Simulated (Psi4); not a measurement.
Single-point calculation, with input and output: SnH$_{4}$S

SnH$_{4}$S (Sn(SH)H3), SMILES [H][Sn]([H])([H])[SH], computed with BLYP/def2-SVPD, RKS, core potentials def2 (Psi4 1.11).

The geometry comes from this level: GFN2-xTB.

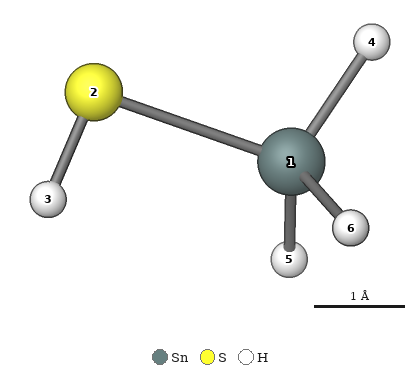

Figure 1. The input geometry (ball-and-stick view, seen at a tilt; atoms are numbered from 1 in the order of the input). Sticks mark near contacts. Bond lengths as drawn: H–S 1.32 Å, H–Sn 1.66 to 1.68 Å and S–Sn 2.39 Å.

Results in brief

| quantity | value |
| --- | --- |
| outcome | converged |
| total energy | −614.689941 hartree |
| basis functions | 91 |
| HOMO | −5.97 eV |
| LUMO | −1.45 eV |
| dipole moment | 1.32 D |
| hardware | 1 thread of Intel Xeon (Sapphire Rapids), 64 GiB of memory available, shared host |
| wall time | 16 s |
| peak memory | 0.76 GiB |

The input (h4ssn.py)
```python
import psi4

psi4.set_memory(1600000000)
psi4.set_num_threads(1)
psi4.core.set_output_file('run.log', False)

mol = psi4.geometry("""
Sn     0.37854994    -0.02369717    -1.03477623
S      0.47929124     0.01632723     3.47847557
H     -2.00201365     0.12372037     3.77584287
H      3.36673606    -0.02573807    -2.00721040
H     -1.12172253     2.53331015    -2.13514486
H     -1.10084106    -2.62392252    -2.07716806
units bohr
symmetry c1
no_reorient
no_com
""")

psi4.set_options({
    'basis': 'def2-SVPD',
    'reference': 'rks',
    'puream': True,
    'e_convergence': 1e-09,
    'd_convergence': 1e-08,
    'scf_type': 'pk',
    'dft_radial_points': 99,
    'dft_spherical_points': 590,
})

e, wfn = psi4.energy('blyp', molecule=mol, return_wfn=True)
print('E =', round(e, 9))
for k, v in sorted(psi4.core.scalar_variables().items()):
    print(f'{k:45s} {v:18.10f}')
```

Launch command:
```bash
python h4ssn.py
```

Log
```
=> Loading Basis Set <=

    Name: DEF2-SVPD
    Role: ORBITAL
    Keyword: BASIS

    !!!  WARNING: ECP capability is in beta. Please check occupations closely.  !!!

         ---------------------------------------------------------
                                   SCF
                              RKS Reference
                        1 Threads,   1525 MiB Core
         ---------------------------------------------------------

  ==> Geometry <==

    Molecular point group: c1
    Full point group: C1

    Geometry (in Bohr), charge = 0, multiplicity = 1:

       Center              X                  Y                   Z               Mass
    ------------   -----------------  -----------------  -----------------  -----------------
         SN           0.378549940000    -0.023697170000    -1.034776230000   119.902201630000
         S            0.479291240000     0.016327230000     3.478475570000    31.972071174400
         H           -2.002013650000     0.123720370000     3.775842870000     1.007825032230
         H            3.366736060000    -0.025738070000    -2.007210400000     1.007825032230
         H           -1.121722530000     2.533310150000    -2.135144860000     1.007825032230
         H           -1.100841060000    -2.623922520000    -2.077168060000     1.007825032230

  Running in c1 symmetry.

  Rotational constants: A =      1.07689  B =      0.10825  C =      0.10287 [cm^-1]
  Rotational constants: A =  32284.39009  B =   3245.38086  C =   3084.04282 [MHz]
  Nuclear repulsion =  117.999332275863026

  Charge       = 0
  Multiplicity = 1
  Electrons    = 42
  Nalpha       = 21
  Nbeta        = 21

  ==> Algorithm <==

  SCF Algorithm Type is PK.
  DIIS enabled.
  MOM disabled.
  Fractional occupation disabled.
  Guess Type is SAD.
  Energy threshold   = 1.00e-09
  Density threshold  = 1.00e-08
  Integral threshold = 1.00e-12

  ==> Primary Basis <==

  Basis Set: DEF2-SVPD
    Blend: DEF2-SVPD
    Number of shells: 39
    Number of basis functions: 91
    Number of Cartesian functions: 96
    Spherical Harmonics?: true
    Max angular momentum: 2

  Core potential: DEF2-SVPD
    Number of shells: 4
    Number of ECP primitives: 18
    Number of ECP core electrons: 28
    Max angular momentum: 3

  ==> DFT Potential <==

   => LibXC <=

    Version 7.1.2

   => Composite Functional: BLYP <=

    BLYP GGA Exchange-Correlation Functional

    Deriv               =              1
    GGA                 =           TRUE
    Meta                =          FALSE

    Exchange Hybrid     =          FALSE
    MP2 Hybrid          =          FALSE

   => Exchange Functionals <=

    1.0000     XC_GGA_X_B88

   => Correlation Functionals <=

    1.0000     XC_GGA_C_LYP

   => LibXC Density Thresholds  <==

    XC_GGA_C_LYP:  1.00E-14
    XC_GGA_X_B88:  1.00E-15

   => Molecular Quadrature <=

    Radial Scheme          =       TREUTLER
    Pruning Scheme         =           NONE
    Nuclear Scheme         =       TREUTLER

    Blocking Scheme        =         OCTREE
    BS radius alpha        =              1
    Pruning alpha          =              1
    Radial Points          =             99
    Spherical Points       =            590
    Total Points           =         336096
    Total Blocks           =           2484
    Max Points             =            256
    Max Functions          =             91
    Weights Tolerance      =       1.00E-15

  ==> Integral Setup <==

  Using in-core PK algorithm.
   Calculation information:
      Number of atoms:                   6
      Number of AO shells:              39
      Number of primitives:             70
      Number of atomic orbitals:        96
      Number of basis functions:        91

      Integral cutoff                 1.00e-12
      Number of threads:                 1

  Performing in-core PK
  Using 17526782 doubles for integral storage.
  We computed 299245 shell quartets total.
  Whereas there are 304590 unique shell quartets.

  ==> DiskJK: Disk-Based J/K Matrices <==

    J tasked:                  Yes
    K tasked:                   No
    wK tasked:                  No
    Memory [MiB]:              523
    Schwarz Cutoff:          1E-12

  Cached 50.0% of DFT collocation blocks in 0.388 [GiB].

  Minimum eigenvalue in the overlap matrix is 1.4233594416E-03.
  Reciprocal condition number of the overlap matrix is 2.1622185989E-04.
    Using symmetric orthogonalization.

  ==> Pre-Iterations <==

  SCF Guess: Superposition of Atomic Densities via on-the-fly atomic UHF (no occupation information).

   -------------------------
    Irrep   Nso     Nmo
   -------------------------
     A         91      91
   -------------------------
    Total      91      91
   -------------------------

  ==> Iterations <==

                        Total Energy        Delta E     RMS |[F,P]|

   @RKS iter SAD:  -613.69333221230704   -6.13693e+02   0.00000e+00
   @RKS iter   1:  -614.36403197881305   -6.70700e-01   7.35979e-03 DIIS/ADIIS
   @RKS iter   2:  -614.21783031124869    1.46202e-01   9.66519e-03 DIIS/ADIIS
   @RKS iter   3:  -614.68774434395459   -4.69914e-01   6.20045e-04 DIIS/ADIIS
   @RKS iter   4:  -614.68902329029129   -1.27895e-03   3.95171e-04 DIIS/ADIIS
   @RKS iter   5:  -614.68985416429086   -8.30874e-04   1.07793e-04 DIIS/ADIIS
   @RKS iter   6:  -614.68993570218709   -8.15379e-05   2.96360e-05 DIIS
   @RKS iter   7:  -614.68994048927016   -4.78708e-06   7.11392e-06 DIIS
   @RKS iter   8:  -614.68994082076665   -3.31496e-07   8.99820e-07 DIIS
   @RKS iter   9:  -614.68994082594497   -5.17832e-09   2.08112e-07 DIIS
   @RKS iter  10:  -614.68994082624135   -2.96382e-10   2.12087e-08 DIIS
   @RKS iter  11:  -614.68994082624363   -2.27374e-12   5.02643e-09 DIIS
  Energy and wave function converged.

  ==> Post-Iterations <==

   Electrons on quadrature grid:
      Ntotal   =   41.9999992901 ; deviation = -7.099e-07

    Orbital Energies [Eh]
    ---------------------

    Doubly Occupied:

       1A    -88.102795     2A     -7.676741     3A     -5.712203
       4A     -5.709498     5A     -5.702642     6A     -4.912321
       7A     -3.293332     8A     -3.290039     9A     -3.289422
      10A     -0.956523    11A     -0.954754    12A     -0.953972
      13A     -0.949454    14A     -0.949256    15A     -0.654905
      16A     -0.477200    17A     -0.364941    18A     -0.302754
      19A     -0.299876    20A     -0.278527    21A     -0.219239

    Virtual:

      22A     -0.053335    23A     -0.029968    24A      0.001390
      25A      0.004925    26A      0.007249    27A      0.028556
      28A      0.046227    29A      0.052943    30A      0.062090
      31A      0.068689    32A      0.070632    33A      0.093382
      34A      0.111769    35A      0.120551    36A      0.137987
      37A      0.147724    38A      0.186428    39A      0.199610
      40A      0.211073    41A      0.217228    42A      0.220180
      43A      0.232456    44A      0.234868    45A      0.248486
      46A      0.261679    47A      0.272998    48A      0.314582
      49A      0.317001    50A      0.322990    51A      0.342495
      52A      0.353969    53A      0.367040    54A      0.383766
      55A      0.412038    56A      0.414114    57A      0.446985
      58A      0.527540    59A      0.557537    60A      0.579029
      61A      0.601759    62A      0.607238    63A      0.659801
      64A      0.722777    65A      0.765636    66A      0.799204
      67A      0.813043    68A      0.870059    69A      0.873584
      70A      0.882936    71A      0.902348    72A      0.918714
      73A      0.968839    74A      1.144629    75A      1.184834
      76A      1.544561    77A      1.606990    78A      1.617863
      79A      1.641704    80A      1.657287    81A      1.691795
      82A      1.697603    83A      1.709475    84A      1.759067
      85A      1.929752    86A      1.941091    87A      2.202987
      88A     15.468470    89A     15.560911    90A     15.591457
      91A     51.919441

    Final Occupation by Irrep:
              A
    DOCC [    21 ]
    NA   [    21 ]
    NB   [    21 ]

  @RKS Final Energy:  -614.68994082624363

   => Energetics <=

    Nuclear Repulsion Energy =            117.9993322758630256
    One-Electron Energy =               -1163.3383301032247346
    Two-Electron Energy =                 475.7718778136447781
    DFT Exchange-Correlation Energy =     -45.1228208125266548
    Empirical Dispersion Energy =           0.0000000000000000
    VV10 Nonlocal Energy =                  0.0000000000000000
    Total Energy =                       -614.6899408262436282

Computation Completed

Properties will be evaluated at   0.000000,   0.000000,   0.000000 [a0]

Properties computed using the SCF density matrix

 Multipole Moments:

 ------------------------------------------------------------------------------------
     Multipole            Electronic (a.u.)      Nuclear  (a.u.)        Total (a.u.)
 ------------------------------------------------------------------------------------

 L = 1.  Multiply by 2.5417464519 to convert [e a0] to [Debye]
 Dipole X            :        -15.3879736           15.1389173           -0.2490563
 Dipole Y            :          0.2639350           -0.2527321            0.0112029
 Dipole Z            :        -30.9001948           30.4468516           -0.4533432
 Magnitude           :                                                    0.5173728

 ------------------------------------------------------------------------------------

	total time  =         15 seconds =       0.25 minutes
```

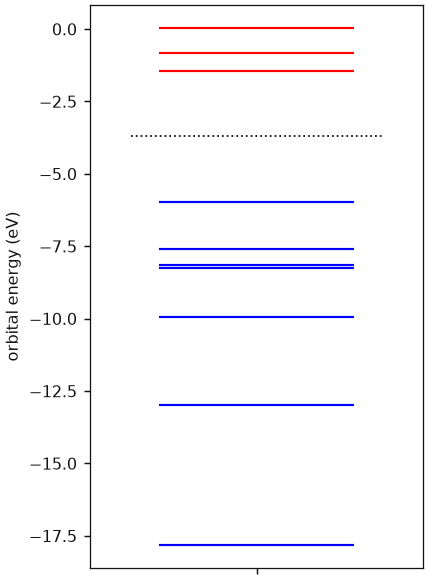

Figure 2. Orbital energies near the frontier; the dotted line parts filled from empty levels, and levels within 0.02 eV of each other stand side by side. Highest filled −5.97 eV, lowest empty −1.45 eV, 4.52 eV apart.
